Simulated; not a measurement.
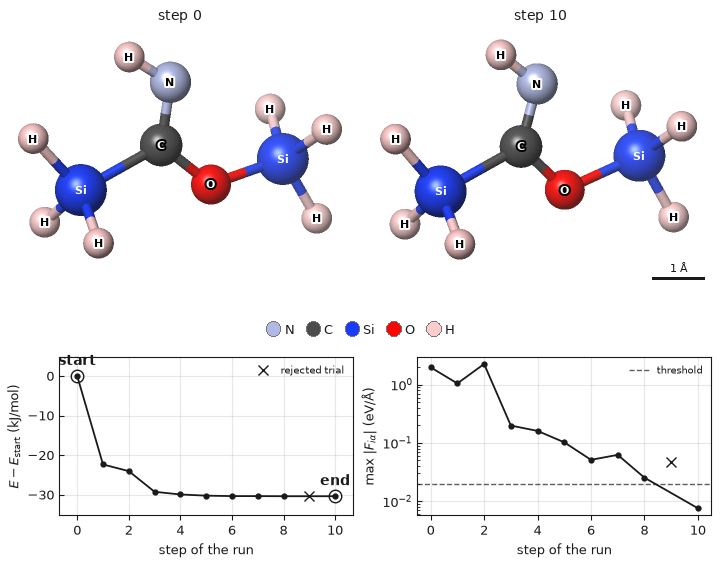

First and last geometry of a relaxation of CH₇NOSi₂, with the history of the run. Style: ball-and-stick. Shown at a tilt.

The run was meant to prepare an end point of a later path (hydrogen shift) calculation, from a guessed geometry; whether the relaxed structure still is that end point isn't judged here.

The calculation used an electronic-structure code, RKS PBE0/def2-SVP. (no spin polarisation; force threshold 0.02 eV/Å; at most 50 steps)

Q: What do the curves and the structures tell?

A: It converged. After 9 accepted moves (10 points after the start) the energy has fallen by 30.4 kJ/mol. The largest force component goes from 2 to 0.0076 eV/Å. The line search rejected the trial step at point 9 of the run, counted from 0. The atom that moves furthest after the best rigid fit is an H atom (0.25 Å). By element the largest moves are H 0.25 Å, N 0.18 Å, O 0.16 Å, Si 0.11 Å, C 0.03 Å. Some distances before and after: N–Si 3.038 → 2.762 Å, H–Si 1.419 → 1.491 Å, O–Si 1.649 → 1.720 Å, H–Si 1.545 → 1.493 Å. Bond angles that change, for instance: C–O–Si 127.7° → 117.1°, N–C–Si 121.5° → 129.2°, O–Si–H 108.2° → 101.8°. The run took 42 s on 2 threads of Arm Neoverse V1 (shared host), peak memory 0.26 GiB.
